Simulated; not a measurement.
**CH$_{4}$ClFMoO$_{2}$S (SMILES C[O][Mo]([OH])([F])(=[S])[Cl]): density, localisation and related maps**

The calculation's input:

```
crystal:
  periodic: [false, false, false]
  atoms:
    - {symbol: C, position_ang: [1.049308, -1.520204, 0.108665]}
    - {symbol: O, position_ang: [0.601237, -0.354866, 0.738350]}
    - {symbol: Mo, position_ang: [-0.368501, 1.096184, 0.203852]}
    - {symbol: O, position_ang: [-1.666545, -0.196474, -0.287848]}
    - {symbol: F, position_ang: [-1.332615, 2.123941, -1.029290]}
    - {symbol: S, position_ang: [-0.828293, 2.041480, 2.000632]}
    - {symbol: Cl, position_ang: [1.493739, 2.044410, -0.723942]}
    - {symbol: H, position_ang: [0.212367, -1.988250, -0.419818]}
    - {symbol: H, position_ang: [1.839647, -1.267784, -0.606303]}
    - {symbol: H, position_ang: [1.441454, -2.200575, 0.866249]}
    - {symbol: H, position_ang: [-2.376399, 0.165339, -0.829948]}
basis:
  gaussian: {orbitals: def2-TZVPP}
hamiltonian: {xc: pbe0, dispersion: d4}
output: {orbitals: {seedname: orbitals}}
```

Launched as:

```sh
dft run in.yaml --threads 2 --pin off --events-out ev --progress --plain --max-ram 20480MiB --backend cuda --devices 0, --max-vram 18GiB
```

Geometry: PBE0-D4/def2-TZVP; core potentials replace the inner electrons of Mo.

Level of theory: RKS PBE0-D4/def2-TZVPP.

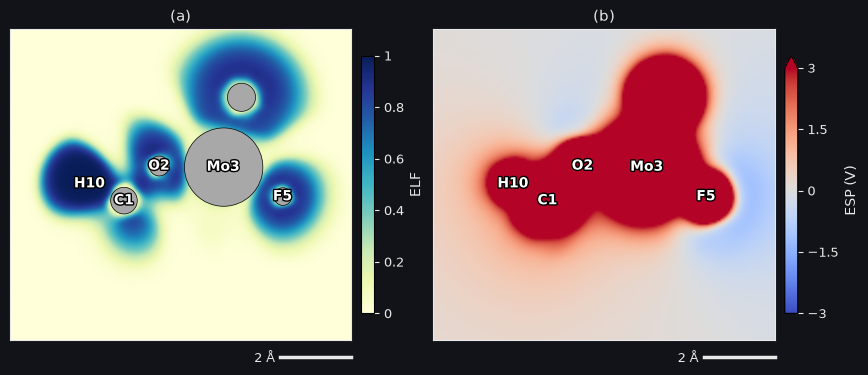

Figure 1. (a) electron localisation function; (b) electrostatic potential on the plane of atoms C1, O2 and Mo3. Grey discs cover the atomic cores in the ELF map.

Q: Read the bonding off the picture.

A:
- Atoms in the plane: C, O, Mo, F and H.
- C–O (1.40 Å): the ELF peaks at about 0.90 between the atoms: a polar covalent bond.
- Mo–O (1.83 Å): the ELF peaks at about 0.80 in the valence shell of O, 0.5 Å from its nucleus, and drops to about 0.30 between the two atoms.
- Mo–F (1.87 Å): the ELF peaks at about 0.80 in the valence shell of F, 0.5 Å from its nucleus, and drops to about 0.25 between the two atoms.
- In this plane, outside the dense part of the molecule, the potential is most negative (−1.1 V) near F5.

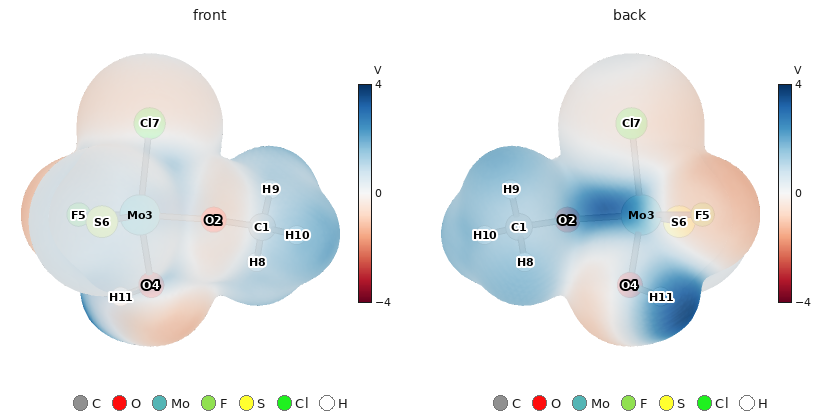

Figure 2. The molecular electrostatic potential painted on the density surface at 0.004 e/bohr³, seen from the front and from behind; the colour scale runs from red (negative) to blue (positive).

Q: Describe the electrostatic potential map.

A: The most negative region (about −1.2 V, or −28 kcal/mol for a unit charge) lies over F5, the most positive (about +3.4 V, or +78 kcal/mol for a unit charge) over H11. Cl7 shows a σ-hole: about +0.2 V at the tip opposite its bond, against about −0.3 V, or −7 kcal/mol for a unit charge on its flanks.

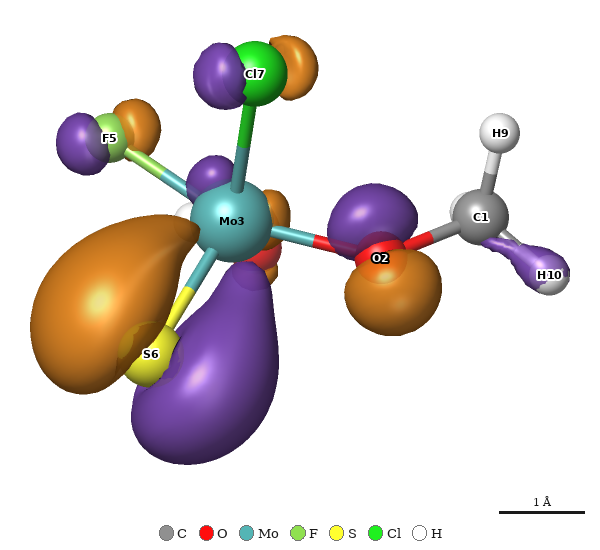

Figure 3. One frontier orbital at ±0.15 Å⁻³ᐟ² (orange and purple are the two phases), seen from one side.

Q: Which orbital is it: HOMO or LUMO?

A: The HOMO, at −8.29 eV. Its weight (Hirshfeld) is mainly on S6 (about 60 %), O2 (about 15 %) and Mo3 (about 10 %).

Timing: the PBE0-D4/def2-TZVPP single point behind this (11 atoms in its input) took 3.3 s (wall time) on one NVIDIA H100 GPU, with 2 threads of AMD EPYC 7R13. The host and GPU were shared, so the time is rough. The program was a development build.
